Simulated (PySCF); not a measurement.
# C₅H₅F₃O₂: a tour of settings

Aim: see how C₅H₅F₃O₂ (`COC(=O)/C=C/C(F)(F)F`) answers to the choice of functional, basis, grid and SCF options.

The runs use PySCF 2.14.0, with density-fitted response routines of our own; the level of theory stands in each step. All values are computed, except where a source is named. Atoms count from 0, in the outputs and in this text.

### 1 The starting structure

15 atoms, charge 0, multiplicity 1; geometry from: GFN2-xTB.

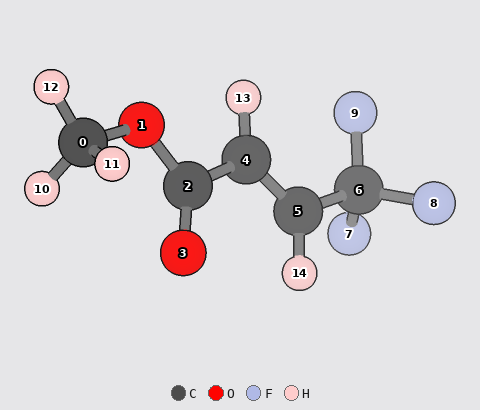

As it starts; carbon dark grey, oxygen red, fluorine light blue, hydrogen pink, atoms numbered; sticks join atoms by distance.

### 2 NMR shieldings: PBE0/pcSseg-1

Job settings and geometry (Å):

```
{"job": {"kind": "nmr", "xc": "PBE0", "basis": "pcSseg-1", "pop": true}, "charge": 0, "multiplicity": 1}
C      3.121030    -0.368444    -0.259958
O      1.790178    -0.702610     0.114277
C      0.856762     0.207684    -0.159766
O      1.070628     1.265213    -0.691744
C     -0.483710    -0.264739     0.283791
C     -1.553262     0.497125     0.103940
C     -2.935629     0.097317     0.519215
F     -3.777699     0.064577    -0.526479
F     -3.460043     0.965915     1.398945
F     -2.989465    -1.110578     1.094011
H      3.180857    -0.206742    -1.338177
H      3.438740     0.543327     0.249864
H      3.740880    -1.209891     0.037527
H     -0.522817    -1.239340     0.746944
H     -1.480864     1.469176    -0.364097
```

Level: GIAO PBE0/pcSseg-1 NMR shielding, non-relativistic, gas phase.

The run is started by

```sh
> OMP_NUM_THREADS=1 python probes_run.py task.json out
```

One launch serves the whole session: the jobs run in the order shown.

The log of the run:

```text
coarse grid: 13960 points
cycle   1  E = -642.4416704177  dE =  1.796e+00  |g| = 1.203e+00  |ddm| = 3.522e+00
cycle   2  E = -641.9716029502  dE =  4.701e-01  |g| = 2.040e+00  |ddm| = 2.254e+00
cycle   3  E = -642.6753840211  dE = -7.038e-01  |g| = 3.349e-01  |ddm| = 1.704e+00
cycle   4  E = -642.6948077515  dE = -1.942e-02  |g| = 1.028e-01  |ddm| = 2.789e-01
cycle   5  E = -642.6964102807  dE = -1.603e-03  |g| = 3.097e-02  |ddm| = 7.117e-02
cycle   6  E = -642.6966154073  dE = -2.051e-04  |g| = 8.203e-03  |ddm| = 2.727e-02
cycle   7  E = -642.6966289726  dE = -1.357e-05  |g| = 3.204e-03  |ddm| = 8.081e-03
cycle   8  E = -642.6966313675  dE = -2.395e-06  |g| = 6.663e-04  |ddm| = 2.719e-03
final grid: 140128 points
cycle   9  E = -642.7959451940  dE = -4.116e-05  |g| = 1.332e-02  |ddm| = 3.294e-02
cycle  10  E = -642.7959033279  dE =  4.187e-05  |g| = 2.050e-02  |ddm| = 2.214e-02
cycle  11  E = -642.7959765325  dE = -7.320e-05  |g| = 2.100e-03  |ddm| = 1.405e-02
cycle  12  E = -642.7959772845  dE = -7.520e-07  |g| = 5.791e-04  |ddm| = 1.620e-03
cycle  13  E = -642.7959773376  dE = -5.317e-08  |g| = 2.047e-04  |ddm| = 4.916e-04
cycle  14  E = -642.7959773464  dE = -8.764e-09  |g| = 3.723e-05  |ddm| = 1.645e-04
cycle  15  E = -642.7959773467  dE = -2.642e-10  |g| = 1.048e-05  |ddm| = 3.266e-05
converged SCF energy = -642.7959773467

GIAO shielding tensors (ppm)
atom      isotropic    diamagn.    paramagn.     s11        s22        s33       span
  0 C      132.251     242.399    -110.148    102.670    116.308    177.774     75.104
  1 O      136.462     401.551    -265.089    -46.819    226.953    229.252    276.071
  2 C       15.314     252.079    -236.765    -80.547     55.501     70.989    151.536
  3 O      -83.777     404.123    -487.901   -347.805   -238.883    335.356    683.161
  4 C       50.314     256.599    -206.285    -55.721     61.785    144.878    200.598
  5 C       44.600     257.630    -213.029    -68.540     56.289    146.052    214.591
  6 C       55.116     242.457    -187.341     49.989     54.566     60.794     10.805
  7 F      247.072     469.287    -222.215    162.374    245.788    333.053    170.679
  8 F      247.120     468.909    -221.789    162.412    245.929    333.019    170.607
  9 F      267.956     475.026    -207.071    181.342    268.951    353.574    172.232
 10 H       27.609      27.880      -0.271     23.939     25.533     33.355      9.416
 11 H       27.606      27.735      -0.128     23.940     25.539     33.340      9.400
 12 H       27.811      27.195       0.616     24.063     26.328     33.041      8.978
 13 H       25.101      33.402      -8.301     22.010     22.338     30.954      8.944
 14 H       24.625      31.843      -7.218     22.779     22.851     28.245      5.466
```

It took 60 s on 1 thread of Arm Neoverse N1, shared host; peak memory 0.84 GiB.

The references, computed at this level on geometries of the same kind, shield at (ppm): 1H TMS 31.72, 13C TMS 186.9, 19F CFCl3 170.9, 17O H2O 336.1. Their shielding less the atom's gives the shift. The references are single molecules in the gas phase, so shifts against H2O, NH3, PH3, H3PO4 or CFCl3 are not on the usual liquid scales and can be off by tens of ppm. Atoms listed in one row are averaged.

| atoms | environment | σ (ppm) | δ (ppm) | δ scaled to CDCl3 |
| --- | --- | --- | --- | --- |
| C2 | ester carbonyl carbon | 15.3 | 171.6 | 165.6 |
| C5 | β carbon of a C=C–C=O unit | 44.6 | 142.3 | 137.0 |
| C4 | α carbon of a C=C–C=O unit | 50.3 | 136.6 | 131.4 |
| C6 | CF3 carbon | 55.1 | 131.8 | 126.7 |
| C0 | methyl carbon bonded to O | 132.3 | 54.7 | 51.4 |
| H14 | hydrogen on a β carbon of a C=C–C=O unit | 24.62 | 7.09 | 6.79 |
| H13 | hydrogen on an α carbon of a C=C–C=O unit | 25.10 | 6.62 | 6.34 |
| H10, H11, H12 | hydrogen on a methyl carbon bonded to O | 27.68 | 4.04 | 3.92 |
| O3 | ester carbonyl oxygen | -83.8 | 419.9 | – |
| O1 | ester alkoxy oxygen | 136.5 | 199.6 | – |
| F7, F8, F9 | fluorine of a CF3 group | 254.0 | -83.1 | – |

The scaled column applies a straight-line fit of computed shieldings to shifts measured in CDCl3, and one for carbons that bear F (root-mean-square error 0.16 ppm for H, 1.9 ppm for C).

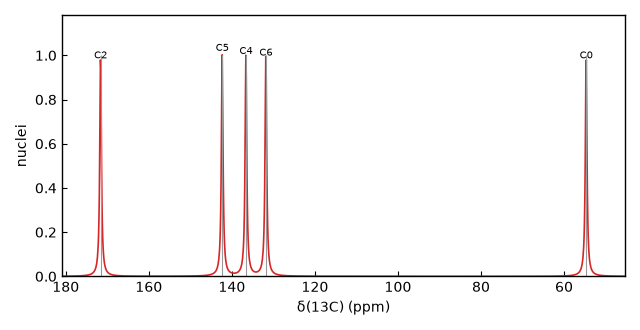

13C lines at the computed shifts, without couplings. Lines are broadened to a width of 0.47 ppm (Lorentzian).

The run also stored atomic charges by several schemes (e):

| atoms | Mulliken | IAO | Hirshfeld | ESP fit |
| --- | --- | --- | --- | --- |
| C0 | -0.03 | -0.22 | -0.03 | -0.19 |
| O1 | -0.47 | -0.33 | -0.09 | -0.36 |
| C2 | 0.55 | 0.51 | 0.21 | 0.88 |
| O3 | -0.40 | -0.46 | -0.25 | -0.55 |
| C4 | -0.18 | -0.17 | -0.04 | -0.40 |
| C5 | -0.20 | -0.16 | -0.05 | -0.18 |
| C6 | 0.86 | 0.81 | 0.26 | 0.68 |
| F7, F8, F9 | -0.27 | -0.28 | -0.09 | -0.21 |

Mulliken charges:

C0 -0.03; O1 -0.47; C2 0.55; O3 -0.40; C4 -0.18; C5 -0.20; C6 0.86; F7 -0.27; F8 -0.27; F9 -0.26; H10 0.12; H11 0.12; H12 0.13; H13 0.14; H14 0.16

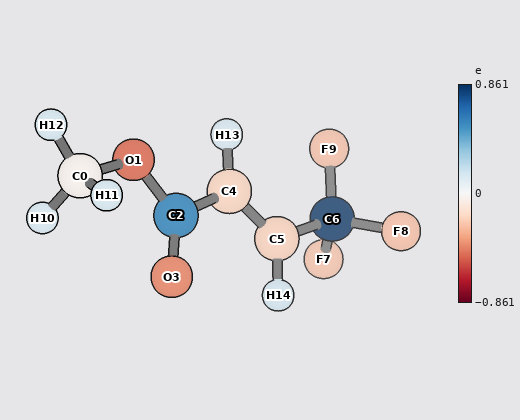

Mulliken charges, as colours on the atoms.

Mayer bond orders: C0–O1 0.86, O1–C2 1.10, C2–O3 1.95, C2–C4 0.97, C4–C5 1.80, C5–C6 1.03, C6–F7 1.00, C6–F8 1.00, C6–F9 1.01.

### 3 Spin-spin couplings: B97-2/6-31G*

Settings changed since step 2:

```diff
@@ -1,2 +1,2 @@
-{"job": {"kind": "nmr", "xc": "PBE0", "basis": "pcSseg-1", "pop": true}, "charge": 0, "multiplicity": 1}
+{"job": {"kind": "j", "xc": "B97-2", "basis": "6-31G*"}, "charge": 0, "multiplicity": 1}
 C      3.121030    -0.368444    -0.259958
```

Method: B97-2/6-31G* indirect spin-spin coupling, non-relativistic, gas phase.

The log of the run:

```text
coarse grid: 13960 points
cycle   1  E = -643.0440413524  dE =  1.769e+00  |g| = 1.260e+00  |ddm| = 3.905e+00
cycle   2  E = -642.4775341870  dE =  5.665e-01  |g| = 2.158e+00  |ddm| = 2.519e+00
cycle   3  E = -643.3066584097  dE = -8.291e-01  |g| = 3.666e-01  |ddm| = 1.893e+00
cycle   4  E = -643.3320251320  dE = -2.537e-02  |g| = 1.036e-01  |ddm| = 3.504e-01
cycle   5  E = -643.3337738881  dE = -1.749e-03  |g| = 3.413e-02  |ddm| = 9.153e-02
cycle   6  E = -643.3340426052  dE = -2.687e-04  |g| = 9.744e-03  |ddm| = 3.579e-02
cycle   7  E = -643.3340643883  dE = -2.178e-05  |g| = 3.397e-03  |ddm| = 1.080e-02
cycle   8  E = -643.3340671641  dE = -2.776e-06  |g| = 8.003e-04  |ddm| = 3.236e-03
final grid: 140128 points
cycle   9  E = -643.2941191158  dE = -4.199e-05  |g| = 8.241e-03  |ddm| = 3.052e-02
cycle  10  E = -643.2941068307  dE =  1.229e-05  |g| = 1.171e-02  |ddm| = 1.393e-02
cycle  11  E = -643.2941306802  dE = -2.385e-05  |g| = 1.296e-03  |ddm| = 8.343e-03
cycle  12  E = -643.2941309806  dE = -3.004e-07  |g| = 3.943e-04  |ddm| = 1.188e-03
cycle  13  E = -643.2941310088  dE = -2.815e-08  |g| = 1.398e-04  |ddm| = 3.805e-04
cycle  14  E = -643.2941310124  dE = -3.607e-09  |g| = 3.953e-05  |ddm| = 1.336e-04
cycle  15  E = -643.2941310127  dE = -3.340e-10  |g| = 9.232e-06  |ddm| = 3.616e-05
converged SCF energy = -643.2941310127

Indirect spin-spin couplings (Hz)
  i      j    bonds     total        FC       PSO       DSO        SD
  0 C   10 H    1    148.540   147.669     0.047     0.823         -
  0 C   11 H    1    148.452   147.581     0.048     0.824         -
  0 C   12 H    1    147.552   146.687     0.098     0.768         -
  1 O    9 F    5      0.151     0.166    -0.013     0.017    -0.019
  1 O   10 H    2     -0.594    -0.135    -0.546     0.087         -
  1 O   11 H    2     -0.589    -0.129    -0.547     0.087         -
  1 O   12 H    2    -11.674   -11.200    -0.512     0.037         -
  1 O   13 H    3      0.101     0.156     0.108    -0.163         -
  1 O   14 H    4      0.233     0.166    -0.078     0.146         -
  2 C    7 F    4     -0.506    -0.617     0.011    -0.088     0.188
  2 C    8 F    4     -0.505    -0.616     0.012    -0.088     0.188
  2 C    9 F    4     -0.161    -0.072    -0.008    -0.045    -0.035
  2 C   10 H    3      1.420     1.674    -0.263     0.010         -
  2 C   11 H    3      1.442     1.695    -0.265     0.012         -
  2 C   12 H    3      7.043     7.358     0.230    -0.546         -
  2 C   13 H    2      0.862     1.058    -0.306     0.110         -
  2 C   14 H    3      5.750     5.822    -0.316     0.245         -
  3 O    9 F    5     -1.234    -0.389    -0.543     0.102    -0.405
  3 O   10 H    4     -0.469    -0.676     0.298    -0.091         -
  3 O   11 H    4     -0.467    -0.673     0.299    -0.092         -
  3 O   12 H    4     -0.175    -0.437     0.010     0.252         -
  3 O   13 H    3     -1.163    -1.405    -0.062     0.304         -
  3 O   14 H    4      0.365     0.386     0.180    -0.202         -
  4 C    7 F    3      8.809     9.541     1.613    -0.178    -2.168
  4 C    8 F    3      8.815     9.551     1.609    -0.178    -2.167
  4 C    9 F    3      0.490     1.374    -1.526     0.194     0.448
  4 C   10 H    4     -0.797    -0.696     0.143    -0.244         -
  4 C   11 H    4     -0.796    -0.695     0.142    -0.243         -
  4 C   12 H    4     -0.423    -0.328     0.178    -0.274         -
  4 C   13 H    1    159.768   159.036    -0.433     1.165         -
  4 C   14 H    2     -4.814    -3.120    -1.433    -0.261         -
  5 C    7 F    2     28.219    28.750    -2.098     0.131     1.436
  5 C    8 F    2     28.237    28.763    -2.097     0.131     1.440
  5 C    9 F    2     32.833    33.394    -1.317     0.083     0.674
  5 C   10 H    5      0.295     0.366     0.096    -0.167         -
  5 C   11 H    5      0.293     0.365     0.095    -0.167         -
  5 C   13 H    2     -3.394    -1.739    -1.389    -0.266         -
  5 C   14 H    1    164.892   164.202    -0.519     1.210         -
  6 C    7 F    1   -246.240  -227.198   -26.688     1.520     6.126
  6 C    8 F    1   -246.197  -227.159   -26.686     1.520     6.128
  6 C    9 F    1   -245.243  -224.676   -27.932     1.547     5.818
  6 C   10 H    6     -0.164    -0.139     0.070    -0.094         -
  6 C   11 H    6     -0.163    -0.139     0.070    -0.094         -
  6 C   13 H    3      5.107     5.019    -0.175     0.263         -
  6 C   14 H    2      3.064     2.987    -0.201     0.278         -
  7 F    8 F    2    172.722   118.063     3.716    -0.160    51.104
  7 F    9 F    2    135.372   105.312   -14.940    -0.125    45.124
  7 F   12 H    7     -0.184     0.025     0.312    -0.546     0.026
  7 F   13 H    4     -3.738    -2.868     0.859    -0.800    -0.928
  7 F   14 H    3      0.296    -0.015     0.007     0.097     0.207
  8 F    9 F    2    135.533   105.600   -15.065    -0.124    45.122
  8 F   12 H    7     -0.185     0.024     0.312    -0.545     0.025
  8 F   13 H    4     -3.740    -2.870     0.858    -0.800    -0.928
  8 F   14 H    3      0.293    -0.019     0.010     0.095     0.208
  9 F   10 H    7     -0.233    -0.008     0.254    -0.469    -0.009
  9 F   11 H    7     -0.233    -0.008     0.254    -0.469    -0.009
  9 F   12 H    7     -0.174    -0.002     0.189    -0.357    -0.005
  9 F   13 H    4      2.644     2.491    -1.414     1.693    -0.127
  9 F   14 H    3     12.994    14.657     0.244    -1.943     0.036
 10 H   11 H    2    -12.946   -11.838     1.104    -2.212         -
 10 H   12 H    2    -11.075    -9.772     1.283    -2.586         -
 10 H   13 H    5     -0.289     0.115     0.659    -1.063         -
 10 H   14 H    6     -0.382    -0.191     0.321    -0.511         -
 11 H   12 H    2    -11.120    -9.819     1.280    -2.581         -
 11 H   13 H    5     -0.290     0.115     0.659    -1.063         -
 11 H   14 H    6     -0.379    -0.190     0.319    -0.508         -
 12 H   13 H    5     -0.212     0.003     0.394    -0.609         -
 12 H   14 H    6     -0.333     0.051     0.599    -0.982         -
 13 H   14 H    3     13.124    14.740     1.159    -2.774         -
```

Wall time 63 s (1 thread of Arm Neoverse N1, shared host); peak memory 0.81 GiB.

This basis has no tight s functions, so the Fermi-contact terms are rough.

A choice of the couplings up to four bonds, sorted by the number of bonds, with means over like pairs; isotopes 13C, 19F, 1H, 17O:

| pair | bonds | J (Hz) | Fermi contact (Hz) | dihedral (°) |
| --- | --- | --- | --- | --- |
| C6–F7 | 1 | -245.9 | -226.3 | – |
| C5–H14 | 1 | 164.9 | 164.2 | – |
| C4–H13 | 1 | 159.8 | 159.0 | – |
| C0–H10 | 1 | 148.2 | 147.3 | – |
| F7–F8 | 2 | 147.9 | 109.7 | – |
| C5–F7 | 2 | 29.8 | 30.3 | – |
| H10–H11 | 2 | -11.7 | -10.5 | – |
| C4–H14 | 2 | -4.8 | -3.1 | – |
| O1–H10 | 2 | -4.3 | -3.8 | – |
| C5–H13 | 2 | -3.4 | -1.7 | – |
| C6–H14 | 2 | 3.1 | 3.0 | – |
| H13–H14 | 3 | 13.1 | 14.7 | -180 |
| C4–F7 | 3 | 6.0 | 6.8 | – |
| C2–H14 | 3 | 5.8 | 5.8 | 0 |
| C6–H13 | 3 | 5.1 | 5.0 | 0 |
| F7–H14 | 3 | 4.5 | 4.9 | – |
| C2–H10 | 3 | 3.3 | 3.6 | – |
| O3–H13 | 3 | -1.2 | -1.4 | 180 |
| F7–H13 | 4 | -1.6 | -1.1 | – |

The spin-dipole term was solved for some atoms only; pairs without it lack that part.

The response was solved for the nuclei of F, H alone, so couplings that need other nuclei can be missing.

Quadrupole couplings from the field gradients of the same density:

| atom | isotope | eQq/h (MHz) | η |
| --- | --- | --- | --- |
| O1 | 17O | -9.303 | 0.37 |
| O3 | 17O | 8.944 | 0.01 |

Shifts (PBE0/pcSseg-1, scaled to CDCl3) and these couplings together give the proton spectrum at 300 MHz below.

1H NMR δ 6.79 (dq, J = 13.1, 4.5 Hz, 1H), 6.34 (dq, J = 13.1, 1.6 Hz, 1H), 3.92 (s, 3H).

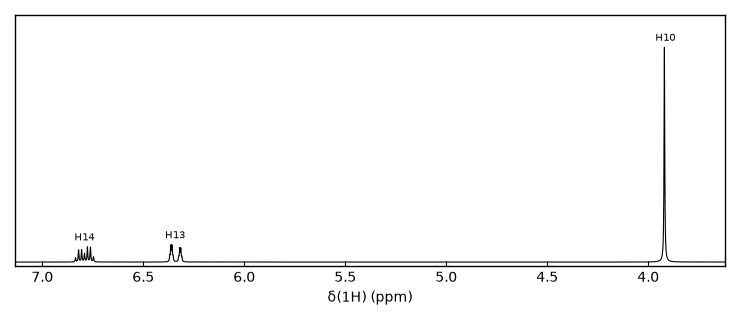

Simulated proton spectrum at 300 MHz, by exact diagonalisation of each spin system; lines 1.2 Hz wide, exchangeable protons uncoupled.

(Continued in part 2 of 2.)
